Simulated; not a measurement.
# BaCS₃: zone-centre modes as displacements

BaCS₃ (space group R3m, No. 160). The arrows show how the atoms move in one of the vibrations at the zone centre; half a period later all arrows turn round. Modes computed with PBEsol by linear response (a plane-wave cutoff of 420 eV and 6 × 6 × 6 k-points), at the computed lattice constants.

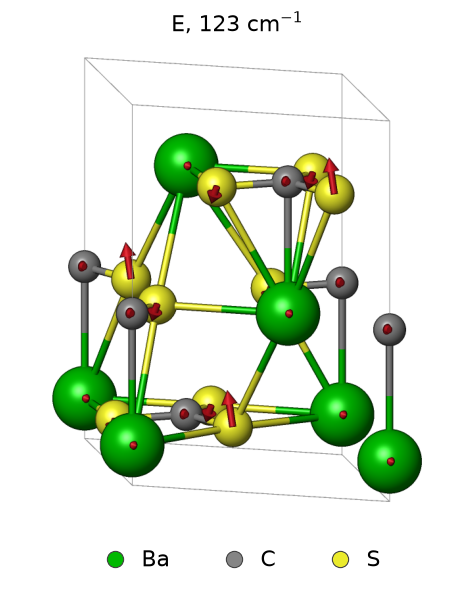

The E mode at 123 cm⁻¹ is twofold, so the motion can also point elsewhere; in it S has 90 % of the kinetic energy. It is active in infrared absorption and Raman scattering.

Away from the zone centre this structure has imaginary frequencies with PBEsol, so it isn't stable at this level.

This is a hypothetical crystal: its structure was drawn up for calculations, not measured.

Run time: 3.5 min on 8 threads of Arm Neoverse N1, shared host (DFPT phonons and Raman tensors, PBEsol, BaCS3, 5 atoms, k-mesh 6×6×6, cutoff 420 eV).
